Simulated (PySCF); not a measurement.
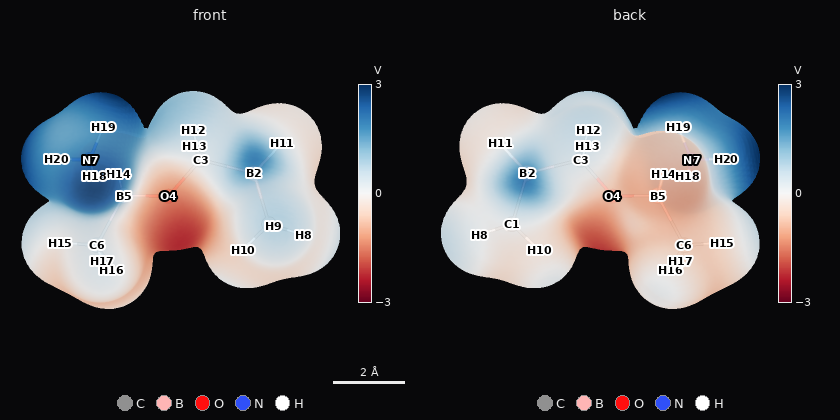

Figure. C$_{3}$H$_{13}$B$_{2}$NO. The electrostatic potential painted on the density surface at 0.004 e/bohr³, seen from the front and from behind; the colour scale runs from red (negative) to blue (positive).

Geometry: GFN2-xTB.

All numbers below come from PBE0/pcSseg-1, SCF density, gas phase, non-relativistic (PySCF 2.14.0).

```xyz
20

C     2.9761    0.0039    0.7064
B     2.2949    1.1584   -0.1020
C     0.7505    1.1110   -0.4350
O     0.0561   -0.0150    0.0607
B    -1.1160   -0.4616   -0.5579
C    -1.5566   -1.9402   -0.0908
N    -2.4295    0.5712    0.2108
H     4.0238   -0.1543    0.4600
H     2.9440    0.2623    1.7661
H     2.4384   -0.9353    0.6069
H     2.8948    2.1023   -0.4583
H     0.2655    2.0334   -0.0589
H     0.6260    1.1700   -1.5315
H    -1.2732   -0.1846   -1.7129
H    -2.5796   -2.1824   -0.3739
H    -0.9165   -2.6856   -0.5554
H    -1.4652   -2.0734    0.9845
H    -2.3349    0.4121    1.2054
H    -2.2654    1.5445   -0.0099
H    -3.3382    0.2740   -0.1174
```

Describe the electrostatic potential map.

The most negative region (about −2.2 V, or −51 kcal/mol for a unit charge) lies over O4, the most positive (about +2.9 V, or +67 kcal/mol for a unit charge) over H19 and H20. O4 is a likely acceptor of a hydrogen bond.

Time and hardware: the PBE0/pcSseg-1 NMR shielding run behind this (20 atoms in its input) took 37 s on one thread of Arm Neoverse V1, with a peak memory of 0.83 GiB. The host was shared with other jobs, which can slow a run.
